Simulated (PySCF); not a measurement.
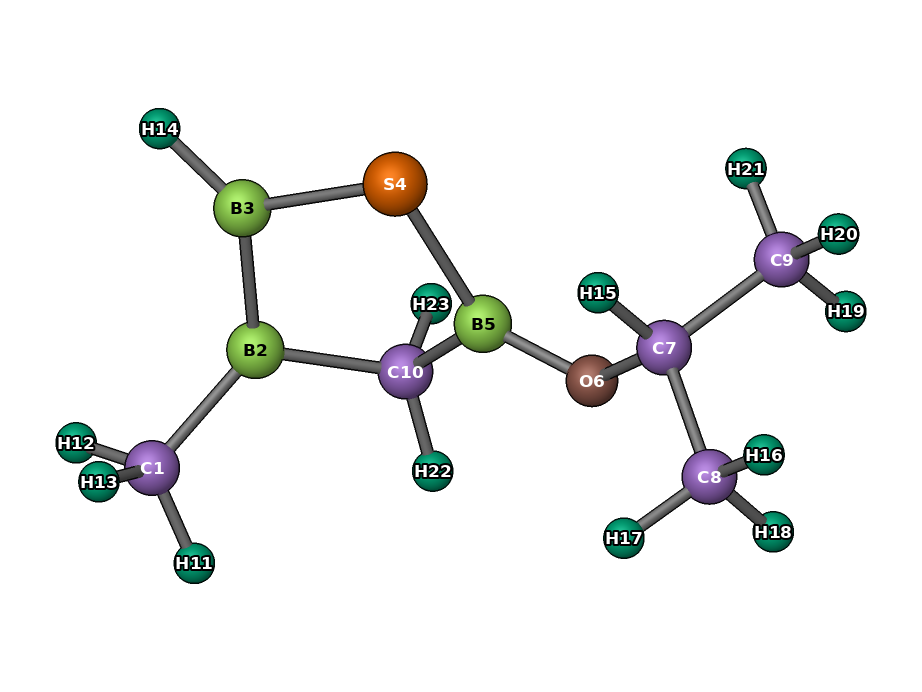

The questions are on isotropic NMR shieldings of the H atoms. The computed structure is the end point of a GFN2-xTB optimisation. No frequency run is at hand to confirm it as a minimum. Level of theory: GIAO PBE0/pcSseg-1 NMR shielding, non-relativistic, gas phase (PySCF 2.14.0).

List the isotropic NMR shieldings of the H atoms.

```
atom  σ (ppm)
 H11    30.36
 H12    30.77
 H13    30.28
 H14    22.92
 H15    26.83
 H16    30.62
 H17    30.20
 H18    30.16
 H19    30.20
 H20    30.54
 H21    30.12
 H22    30.00
 H23    29.74
```

The geometry is semi-empirical. Around B such bond lengths and angles can be off by a tenth of an ångström or more and by several degrees, and values that hang on the shape move with them.

Timing: the PBE0/pcSseg-1 NMR shielding run behind this (23 atoms in its input) took 1.9 min of wall time on one thread of Arm Neoverse N1, with a peak memory of 1.1 GiB. The host was shared with other jobs.
